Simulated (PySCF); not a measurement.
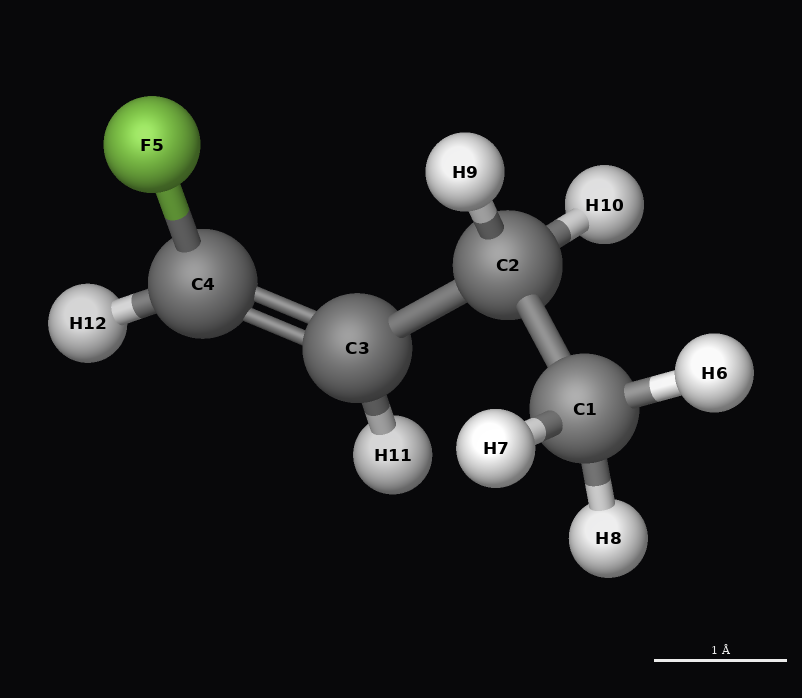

Numbered structure. Geometry: a frame of a GFN2-xTB molecular-dynamics simulation, not a minimum.

> How are the neighbours of atom 1 arranged?

C1 has 4 neighbours (C2 at 1.51, H6 at 1.14, H7 at 1.12, H8 at 1.11 Å); the arrangement is tetrahedral.

> How are the neighbours of atom 3 arranged?

C3 has 3 neighbours (C2 at 1.53, C4 at 1.28, H11 at 1.07 Å); the arrangement is trigonal planar.

> Describe the coordination of atom 2.

C2 has 4 neighbours (C1 at 1.51, C3 at 1.53, H9 at 1.07, H10 at 1.10 Å); the arrangement is tetrahedral.

> What is the geometry at C4?

C4 has 3 neighbours (C3 at 1.28, F5 at 1.41, H12 at 1.06 Å); the arrangement is trigonal planar.

> What is the dihedral angle C2–C3–C4–F5?

15° in size, that is syn (eclipsed).

Timing: the PBE0/pcSseg-1 NMR shielding run behind this (12 atoms in its input) needed 18 s (wall time) on one thread (processor not recorded).
